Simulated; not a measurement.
## (AlN)3(GaN)1 [0001] superlattice, started as wurtzite: from the cell to its phonons

Aim: the vibrations of (AlN)3(GaN)1 [0001] superlattice, started as wurtzite, their spectra, and whether the structure is stable.

Program: an electronic-structure code. Level of theory: DFT PBE, scalar-relativistic, plane waves, PAW. Results are calculated unless marked as measured.

The structure was built from a prototype and need not be the compound's stable phase.

### 1. The structure

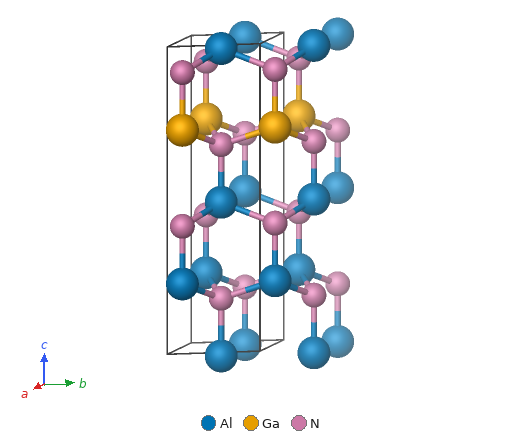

The starting structure, seen slightly off an axis (aluminium blue, gallium orange, nitrogen pink). 2×2×1 cells are drawn. Some periodic images of atoms are drawn too.

As a file:

```xyz
8
Lattice="3.1300 0.0000 0.0000 -1.5650 2.7107 0.0000 0.0000 0.0000 10.0650" Properties=species:S:1:pos:R:3 pbc="T T T"
Al    0.0000    1.8071    0.0000
Al    1.5650    0.9036    2.5162
Al    0.0000    1.8071    5.0325
Ga    1.5650    0.9036    7.5488
N     0.0000    1.8071    1.8872
N     1.5650    0.9036    4.4034
N     0.0000    1.8071    6.9197
N     1.5650    0.9036    9.4359
```

### 2. Coarse relaxation

The start is far from rest, so a relaxation with loose tolerances brings it close first.

input.yaml

```yaml
crystal:
  lattice:
    - [3.13, 0.0, 0.0]
    - [-1.565, 2.71066, 0.0]
    - [0.0, 0.0, 10.065]
  atoms:
    - { symbol: Al, position: [0.333333, 0.666667, 0.0] }
    - { symbol: Al, position: [0.666667, 0.333333, 0.25] }
    - { symbol: Al, position: [0.333333, 0.666667, 0.5] }
    - { symbol: Ga, position: [0.666667, 0.333333, 0.75] }
    - { symbol: "N", position: [0.333333, 0.666667, 0.1875] }
    - { symbol: "N", position: [0.666667, 0.333333, 0.4375] }
    - { symbol: "N", position: [0.333333, 0.666667, 0.6875] }
    - { symbol: "N", position: [0.666667, 0.333333, 0.9375] }
kpoints:
  mp_grid: { grid: [9, 9, 2] }
hamiltonian:
  xc: pbe
scf:
  occupations: { method: gaussian, width: 0.1 }
output:
  forces: true
  stress: true
  eigenvalues: true
relax:
  adjacent_minimum: "off"
  f_tol: 0.05
  max_steps: 80
  cell: { stress_tol: 0.5 }
```

Command:

```console
dft run input.yaml --threads 8 --pin off --max-ram 14336MiB --backend cpu --events-out ev --progress --plain --runs-dir out
```

Numbers of over 12 decimals in the logs are rounded to 6 here.

Log:

```text
[...]
atoms:
    - { symbol: Al, position: [0.333333, 0.666667, 0.00211902] }
    - { symbol: Al, position: [0.666667, 0.333333, 0.248648] }
    - { symbol: Al, position: [0.333333, 0.666667, 0.494805] }
    - { symbol: Ga, position: [0.666667, 0.333333, 0.749460037603] }
    - { symbol: N, position: [0.333333, 0.666667, 0.190360] }
    - { symbol: N, position: [0.666667, 0.333333, 0.436746] }
    - { symbol: N, position: [0.333333, 0.666667, 0.682975] }
    - { symbol: N, position: [0.666667, 0.333333, 0.944887] }
[key lines of the parts left out:]
SCF converged after 6 iterations
Free energy (F): -6940.629901 eV
Fermi energy:    9.311582 eV
P = ⅓ Tr σ = 0.0952 GPa (0.952 kbar)
```

Run time: 3.3 s. Hardware: 8 threads of Intel Xeon Platinum 8488C (Sapphire Rapids), shared host; peak memory 0.53 GiB.

Step by step:

| step | energy less that of the first step (eV) | largest force component (eV/Å) | pressure (GPa) | volume (Å³) |
| --- | --- | --- | --- | --- |
| 1 | 0.0000 | 1.5361 | 4.98 | 85.40 |
| 2 | -0.0896 | 0.7472 | 2.00 | 86.50 |
| 3 | -0.1089 | 0.1909 | 0.17 | 87.27 |
| 4 | -0.1115 | 0.0194 | -0.03 | 87.35 |
| 5* | -0.1185 | 0.0191 | 0.10 | 87.35 |

Relaxation steps marked * repeat the geometry before them on a plane-wave basis chosen anew for their cell, so energy and pressure can jump there.

Forces are held to the 6 operations that the run works with; a distortion that breaks them can't arise in this run.

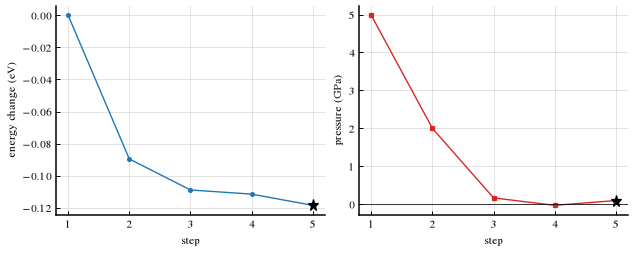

Energy and pressure along the relaxation. Stars mark steps on a basis chosen anew.

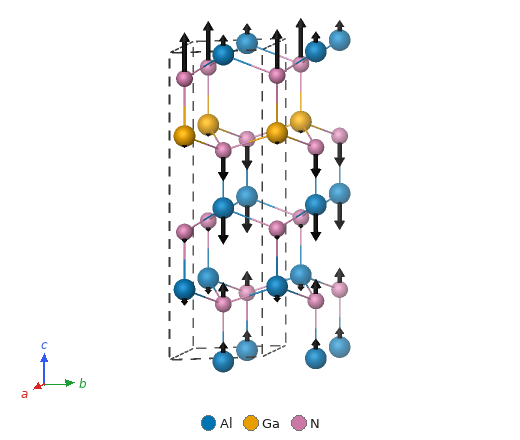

Displacements in the relaxation, exaggerated, measured against the changing cell; the longest in the cell stands for 0.08 Å. 2×2×1 cells are drawn. Some periodic images of atoms are drawn too.

| conventional cell, symmetrised | before | after | change |
| --- | --- | --- | --- |
| a (Å) | 3.130 | 3.151 | +0.7 % |
| b (Å) | 3.130 | 3.151 | +0.7 % |
| c (Å) | 10.065 | 10.159 | +0.9 % |
| volume (Å³/atom) | 10.67 | 10.92 | +2.3 % |

The atoms that moved most (Å, as changes of fractional coordinates times the final cell):

| atom | dx | dy | dz | length |
| --- | --- | --- | --- | --- |
| N8 | 0.000 | 0.000 | 0.075 | 0.075 |
| Al3 | 0.000 | 0.000 | -0.053 | 0.053 |
| N7 | 0.000 | 0.000 | -0.046 | 0.046 |
| N5 | 0.000 | 0.000 | 0.029 | 0.029 |
| Al1 | 0.000 | 0.000 | 0.022 | 0.022 |
| Al2 | 0.000 | 0.000 | -0.014 | 0.014 |
| N6 | 0.000 | 0.000 | -0.008 | 0.008 |
| Ga4 | 0.000 | 0.000 | -0.005 | 0.005 |

Final coordinates:

```xyz
8
Lattice="3.1510 0.0000 0.0000 -1.5755 2.7288 0.0000 0.0000 0.0000 10.1586" Properties=species:S:1:pos:R:3 pbc="T T T"
Al    0.0000    1.8192    0.0215
Al    1.5755    0.9096    2.5259
Al    0.0000    1.8192    5.0265
Ga    1.5755    0.9096    7.6135
N     0.0000    1.8192    1.9338
N     1.5755    0.9096    4.4367
N     0.0000    1.8192    6.9381
N     1.5755    0.9096    9.5988
```

A gap read on the k-mesh alone can miss the band edges.

Numbers from this step:

```
pressure           : 0.09516 GPa
gap on the k-mesh  : 3.174 eV
volume per atom    : 10.92 Å³
direct gap on mesh : 3.174 eV
```

In this step the volume went from 10.67 to 10.92 Å³/atom.

### 3. Bringing the structure to rest

Harmonic phonons are second derivatives at a point where the forces vanish, and they are wanted at zero stress, so atoms and cell are relaxed first.

input.yaml

```yaml
crystal:
  lattice:
    - [3.1509793175, 0.0, 0.0]
    - [-1.5754896588, 2.7288281358, 0.0]
    - [0.0, 0.0, 10.1586256938]
  atoms:
    - { symbol: Al, position: [0.3333333333, 0.6666666667, 0.0021190197] }
    - { symbol: Al, position: [0.6666666667, 0.3333333333, 0.2486481787] }
    - { symbol: Al, position: [0.3333333333, 0.6666666667, 0.4948047476] }
    - { symbol: Ga, position: [0.6666666667, 0.3333333333, 0.7494600376] }
    - { symbol: "N", position: [0.3333333333, 0.6666666667, 0.1903598201] }
    - { symbol: "N", position: [0.6666666667, 0.3333333333, 0.436745863] }
    - { symbol: "N", position: [0.3333333333, 0.6666666667, 0.6829749405] }
    - { symbol: "N", position: [0.6666666667, 0.3333333333, 0.9448873927] }
kpoints:
  mp_grid: { grid: [9, 9, 2] }
hamiltonian:
  xc: pbe
scf:
  occupations: { method: gaussian, width: 0.02 }
output:
  forces: true
  stress: true
  eigenvalues: true
relax:
  adjacent_minimum: "off"
  f_tol: 0.005
  max_steps: 80
  cell: { stress_tol: 0.05 }
```

Log:

```text
[...]
Crystal: 8 atoms, lattice volume = 87.349 Å³
Basis set: ecut = 420 eV, 1677 PW (Γ), exchange–correlation on 48×48×144 points (8 copies of the dense FFT grid, shifted against one another)
Bands: 29, of which v1, the nominal top of the filled ones, is band 21 counted from 1 (20 counted from 0)
Symmetry: 6 space group operations
[...]
k-points: 24 of 162 (time reversal used)
[...]
atoms:
    - { symbol: Al, position: [0.333333, 0.666667, 0.00222269] }
    - { symbol: Al, position: [0.666667, 0.333333, 0.248678] }
    - { symbol: Al, position: [0.333333, 0.666667, 0.494750] }
    - { symbol: Ga, position: [0.666667, 0.333333, 0.749437] }
    - { symbol: N, position: [0.333333, 0.666667, 0.190392] }
    - { symbol: N, position: [0.666667, 0.333333, 0.436724] }
    - { symbol: N, position: [0.333333, 0.666667, 0.682838] }
    - { symbol: N, position: [0.666667, 0.333333, 0.944959] }
[key lines of the parts left out:]
SCF converged after 6 iterations
Free energy (F): -6940.629841 eV
Fermi energy:    9.302815 eV
P = ⅓ Tr σ = 0.0053 GPa (0.053 kbar)
```

Run time: 2.6 s. Hardware: 8 threads; peak memory 0.55 GiB; 17 s of CPU time.

Little changed from the start: no atom moved by 0.005 Å and no cell edge by 0.1 %.

Numbers from this step:

- pressure: 0.005265 GPa
- gap on the k-mesh: 3.167 eV
- direct gap on mesh: 3.167 eV

In this step the volume went from 10.92 to 10.92 Å³/atom.

### 4. Tight relaxation

Phonons need a cell at rest on their own settings, so the relaxation is repeated with tight tolerances on forces and stress on the k mesh and occupations of the first response run.

input.yaml

```yaml
crystal:
  lattice:
    - [3.1511618332, 0.0, 0.0]
    - [-1.5755809166, 2.728986199, 0.0]
    - [0.0, 0.0, 10.1623658676]
  atoms:
    - { symbol: Al, position: [0.3333333333, 0.6666666667, 0.0022226943] }
    - { symbol: Al, position: [0.6666666667, 0.3333333333, 0.2486775767] }
    - { symbol: Al, position: [0.3333333333, 0.6666666667, 0.4947496087] }
    - { symbol: Ga, position: [0.6666666667, 0.3333333333, 0.7494368565] }
    - { symbol: "N", position: [0.3333333333, 0.6666666667, 0.1903921403] }
    - { symbol: "N", position: [0.6666666667, 0.3333333333, 0.4367239582] }
    - { symbol: "N", position: [0.3333333333, 0.6666666667, 0.6828377148] }
    - { symbol: "N", position: [0.6666666667, 0.3333333333, 0.9449594505] }
kpoints:
  mp_grid: { grid: [9, 9, 2] }
hamiltonian:
  xc: pbe
scf:
  occupations: { method: fixed }
output:
  forces: true
  stress: true
  eigenvalues: true
relax:
  adjacent_minimum: "off"
  f_tol: 0.001
  max_steps: 60
  cell: { stress_tol: 0.01 }
```

Log:

```text
[...]
Crystal: 8 atoms, lattice volume = 87.391 Å³
Basis set: ecut = 420 eV, 1677 PW (Γ), exchange–correlation on 48×48×144 points (8 copies of the dense FFT grid, shifted against one another)
Bands: 29, of which v1, the nominal top of the filled ones, is band 21 counted from 1 (20 counted from 0)
Symmetry: 6 space group operations
[...]
k-points: 24 of 162 (time reversal used)
[...]
atoms:
    - { symbol: Al, position: [0.333333, 0.666667, 0.00222115] }
    - { symbol: Al, position: [0.666667, 0.333333, 0.248677] }
    - { symbol: Al, position: [0.333333, 0.666667, 0.494752] }
    - { symbol: Ga, position: [0.666667, 0.333333, 0.749435] }
    - { symbol: N, position: [0.333333, 0.666667, 0.190391] }
    - { symbol: N, position: [0.666667, 0.333333, 0.436725] }
    - { symbol: N, position: [0.333333, 0.666667, 0.682839] }
    - { symbol: N, position: [0.666667, 0.333333, 0.944961] }
[key lines of the parts left out:]
SCF converged after 9 iterations
Free energy (F): -6940.629888 eV
Fermi energy:    7.718797 eV
P = ⅓ Tr σ = 0.0025 GPa (0.025 kbar)
```

Wall time 2.2 s (8 threads); peak memory 0.54 GiB.

Little changed from the start: no atom moved by 0.005 Å and no cell edge by 0.1 %.

Numbers from this step:

* pressure: 0.002482 GPa

The largest force component left is 0.52 meV/Å and the pressure is 0.002 GPa, within the tolerances set. The cell now holds 10.92 Å³/atom.

(Part 1 of 3 ends here.)

[Logs are printed without paths, hosts, clocks, repeated set-up lines and the standing remarks that a program may print on its own settings, such as how far it seeks lower states.]

[Hosts, paths, dates, database ids (printed as entryN), source tags and the programs' standing remarks are cut or masked in the printed files.]
